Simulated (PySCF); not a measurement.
## NMR shielding calculation of C4H2FO2 (charge −1)

System: C4H2FO2, charge −1, SMILES O=C([O-])C#CCF.
Method: GIAO KT2/pcJ-1 NMR shielding, non-relativistic, gas phase (PySCF 2.14.0).

Some settings of this run were made unusual or wrong on purpose. The geometry comes from this level: GFN2-xTB. Figures and captions count atoms from 1; the log counts them from 0 in places.

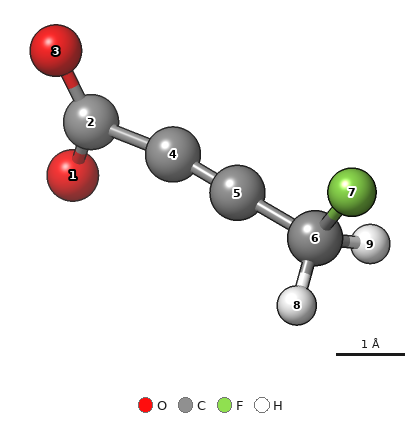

Figure 1. The structure (ball-and-stick view, seen at a tilt; atoms are numbered from 1 in the order of the input). Bond lengths as drawn: C–C 1.21 to 1.53 Å, C–F 1.40 Å, C–H 1.10 Å and C–O 1.23 to 1.24 Å.

## The input
```
{"job": {"kind": "nmr", "xc": "KT2", "basis": "pcJ-1", "pop": false, "scf": {"guess": "1e", "max_cycle": 81}}, "charge": -1, "multiplicity": 1}
O      2.546863     1.261978    -1.101915
C      2.305575     0.483800    -0.170885
O      3.024673     0.009172     0.706586
C      0.832443     0.072081    -0.163538
C     -0.343377    -0.105971    -0.360734
C     -1.758364    -0.331016    -0.583248
F     -2.332625    -1.200888     0.345826
H     -2.325681     0.606649    -0.499947
H     -1.935946    -0.789812    -1.566193
```

The first line tells a small driver script what to run in PySCF; the rest is the geometry in Å.

Command:
```bash
OMP_NUM_THREADS=1 python <driver script> task.json out
```

## The program's output
```
final grid: 89600 points
cycle   1  E = -246.7732838357  dE =  7.378e+01  |g| = 2.090e+01  |ddm| = 6.559e+01
cycle   2  E = -170.6355942787  dE =  7.614e+01  |g| = 2.159e+01  |ddm| = 6.742e+01
cycle   3  E = -259.1211239813  dE = -8.849e+01  |g| = 2.151e+01  |ddm| = 5.056e+01
cycle   4  E = -330.2761075712  dE = -7.115e+01  |g| = 8.475e+00  |ddm| = 1.473e+02
cycle   5  E = -261.1568747938  dE =  6.912e+01  |g| = 1.714e+01  |ddm| = 1.628e+02
cycle   6  E = -281.2776843705  dE = -2.012e+01  |g| = 1.405e+01  |ddm| = 1.936e+01
cycle   7  E = -287.4873935207  dE = -6.210e+00  |g| = 1.311e+01  |ddm| = 7.856e+00
cycle   8  E = -335.5793229416  dE = -4.809e+01  |g| = 1.124e+01  |ddm| = 3.275e+01
cycle   9  E = -352.7192300623  dE = -1.714e+01  |g| = 1.027e+01  |ddm| = 1.181e+01
cycle  10  E = -338.2603994477  dE =  1.446e+01  |g| = 1.055e+01  |ddm| = 1.144e+01
cycle  11  E = -380.4451242501  dE = -4.218e+01  |g| = 7.462e+00  |ddm| = 1.741e+01
cycle  12  E = -389.3241210820  dE = -8.879e+00  |g| = 6.375e+00  |ddm| = 2.129e+01
cycle  13  E = -296.3647435343  dE =  9.296e+01  |g| = 1.366e+01  |ddm| = 4.094e+01
cycle  14  E = -357.3954640364  dE = -6.103e+01  |g| = 9.740e+00  |ddm| = 7.699e+01
cycle  15  E = -408.7827836594  dE = -5.139e+01  |g| = 2.422e+00  |ddm| = 9.035e+01
cycle  16  E = -402.3209062866  dE =  6.462e+00  |g| = 5.492e+00  |ddm| = 6.242e+00
cycle  17  E = -410.0337380327  dE = -7.713e+00  |g| = 8.038e-01  |ddm| = 5.123e+00
cycle  18  E = -410.0208088991  dE =  1.293e-02  |g| = 8.448e-01  |ddm| = 1.447e+00
cycle  19  E = -410.1506937960  dE = -1.299e-01  |g| = 2.223e-01  |ddm| = 7.021e-01
cycle  20  E = -410.1605695770  dE = -9.876e-03  |g| = 9.727e-02  |ddm| = 2.858e-01
cycle  21  E = -410.1621535664  dE = -1.584e-03  |g| = 4.512e-02  |ddm| = 9.903e-02
cycle  22  E = -410.1625024382  dE = -3.489e-04  |g| = 1.631e-02  |ddm| = 4.902e-02
cycle  23  E = -410.1625520675  dE = -4.963e-05  |g| = 4.095e-03  |ddm| = 1.818e-02
cycle  24  E = -410.1625563355  dE = -4.268e-06  |g| = 1.167e-03  |ddm| = 4.688e-03
cycle  25  E = -410.1625565819  dE = -2.464e-07  |g| = 4.958e-04  |ddm| = 1.306e-03
cycle  26  E = -410.1625566446  dE = -6.267e-08  |g| = 1.527e-04  |ddm| = 4.625e-04
cycle  27  E = -410.1625566498  dE = -5.222e-09  |g| = 3.026e-05  |ddm| = 1.664e-04
cycle  28  E = -410.1625566499  dE = -1.539e-10  |g| = 4.596e-06  |ddm| = 3.265e-05
converged SCF energy = -410.1625566499

GIAO shielding tensors (ppm)
atom      isotropic    diamagn.    paramagn.     s11        s22        s33       span
  0 O      -35.438     411.712    -447.150   -260.736      7.249    147.172    407.908
  1 C       43.232     248.560    -205.328    -50.962     55.283    125.374    176.335
  2 O       -2.786     410.572    -413.357   -217.169     -8.797    217.608    434.777
  3 C       86.489     265.524    -179.036      0.881     32.222    226.363    225.482
  4 C      125.235     264.709    -139.474     55.846     73.715    246.146    190.300
  5 C      110.831     245.974    -135.143     72.207     92.148    168.139     95.933
  6 F      382.012     478.318     -96.307    329.022    381.629    435.383    106.361
  7 H       26.205      28.825      -2.620     20.989     27.457     30.169      9.179
  8 H       26.203      28.511      -2.308     20.989     27.454     30.164      9.176
```

## What the run reported

| quantity | value |
| --- | --- |
| outcome | converged |
| total energy | −410.162557 hartree |
| HOMO | −0.33 eV |
| LUMO | 3.56 eV |
| isotropic shielding, O | −35.4 to −2.8 ppm |
| isotropic shielding, C | 43.2 to 125.2 ppm |
| isotropic shielding, F | 382.0 ppm |
| isotropic shielding, H | 26.2 ppm |
| hardware | 1 CPU thread, shared host |
| wall time | 33 s |
| peak memory | 0.78 GiB |

## Diagnosis

Some settings of this run were drawn to be unusual or wrong. It converged; results that depend on the unusual settings are not reference values.

Hardware: one thread of AMD EPYC 7B13. The machine was shared with other jobs.
